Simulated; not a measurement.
# States layer by layer in Rh(531)

The density of states of Rh(531), projected onto the atoms of each layer (PBE, 14 × 14 k-points in the plane). Symbols along the top name the layers, the dashed line is the Fermi level. The brightest or darkest 1 % of values share one colour.

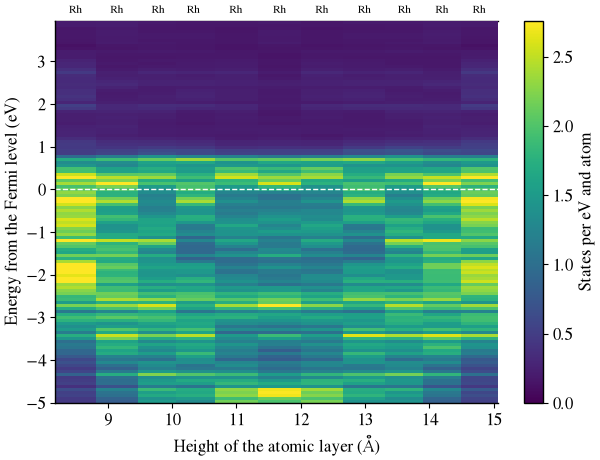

Within 1 eV of the Fermi level the lowest layer holds 2.04 states per eV and atom, the topmost 1.97 and the middle one 1.43. Near the lower face the layers keep the bulk's spacing, near the upper one they are relaxed.

Unless a measurement is named, the values are calculated.

Measured cost: 5.6 min on 4 threads of Arm Neoverse V1, shared host (SCF and DOS, PBE, Rh, 11 atoms, k-mesh 14×14×1, cutoff 420 eV).
